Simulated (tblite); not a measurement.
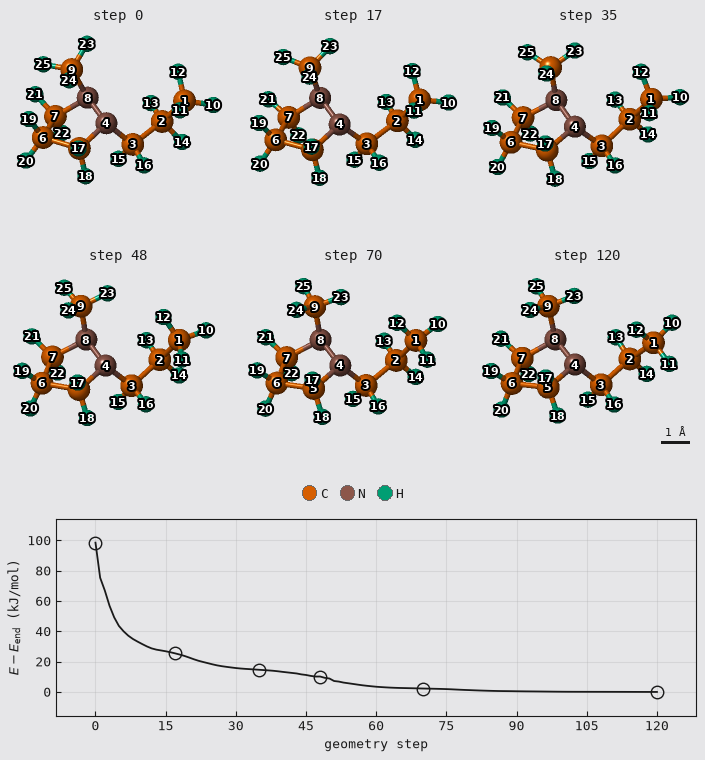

Frames of a relaxation of C$_{7}$H$_{16}$N$_{2}$, marked on the history of the run. Style: ball-and-stick. Shown face on.

Theory: tblite, GFN2-xTB geometry optimisation, gas phase. 

Question: Describe the path.

Answer: The atom that moves furthest after the best rigid fit is H12 (1.23 Å). By element the largest moves are H 1.23 Å, C 0.32 Å, N 0.12 Å. Among the contacts that change: C2–H14 1.139 → 1.092 Å, N4–N8 1.383 → 1.422 Å, C6–C7 1.508 → 1.539 Å, C2–C3 1.503 → 1.527 Å. Among the angles between lasting bonds that change: C7–N8–C9 102.7° → 113.3°, C3–N4–C5 107.7° → 114.2°, C1–C2–H14 103.9° → 109.9°. Groups turn about C1–C2 by about 50°, N8–C9 by about 45°, C5–C6 by about 25°. After 120 geometry steps the energy has fallen by 98.5 kJ/mol. Cost: 1.6 s on 1 thread of Arm Neoverse N1, on a shared host. From step 0 to 17: H25 moves most (0.34 Å), energy −73.0 kJ/mol. From step 17 to 35: H25 moves most (0.44 Å), energy −10.9 kJ/mol. From step 35 to 48: H atoms move most (0.43 Å), energy −4.43 kJ/mol. From step 48 to 70: H11 moves most (0.39 Å), energy −7.92 kJ/mol. From step 70 to 120: H11 moves most (0.38 Å), energy −2.26 kJ/mol.

| step | E − E(0), kJ/mol |
| --- | --- |
| 0 | 0.00 |
| 1 | -23.16 |
| 2 | -31.62 |
| 3 | -41.62 |
| 4 | -49.31 |
| 5 | -54.93 |
| 6 | -58.48 |
| 7 | -61.36 |
| 8 | -63.57 |
| 9 | -65.31 |
| 10 | -66.94 |
| 16 | -72.32 |
| 22 | -77.93 |
| 27 | -81.52 |
| 33 | -83.48 |
| 39 | -84.88 |
| 45 | -87.31 |
| 51 | -91.30 |
| 56 | -93.67 |
| 62 | -95.49 |
| 68 | -96.11 |
| 74 | -96.54 |
| 79 | -97.20 |
| 85 | -97.83 |
| 91 | -98.10 |
| 97 | -98.29 |
| 103 | -98.42 |
| 108 | -98.44 |
| 114 | -98.48 |
| 120 | -98.52 |
